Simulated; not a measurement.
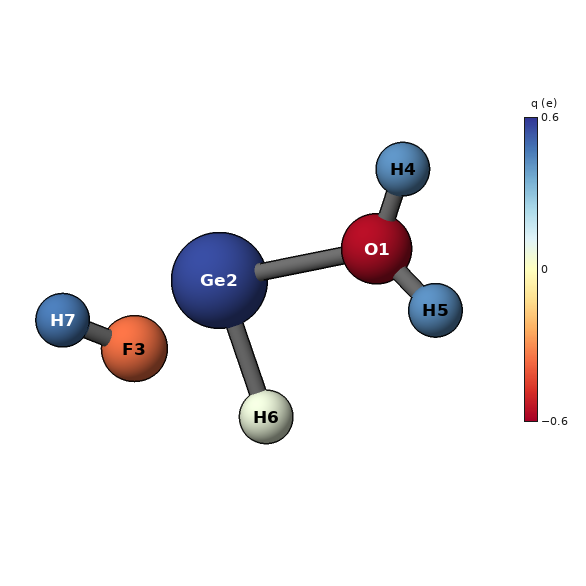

Atoms are coloured by their Mulliken charges. The species has charge +1 and is a spin singlet. The geometry was computed by an optimisation with PBE0-D4/def2-TZVP. No frequency run is at hand to confirm it as a minimum. Level of theory: RKS PBE0-D4/def2-TZVP.

List the Mulliken charges.

| atom | value (e) |
| --- | --- |
| O1 | −0.56 |
| Ge2 | 0.55 |
| F3 | −0.35 |
| H4 | 0.41 |
| H5 | 0.42 |
| H6 | 0.06 |
| H7 | 0.46 |

Mulliken values depend strongly on the basis set and can even reverse the polarity of a bond.

The PBE0-D4/def2-TZVP run behind this (7 atoms in its input) took 7 s of wall time on 2 threads of AMD EPYC 9B45. The host was shared with other jobs. The program was a development build.
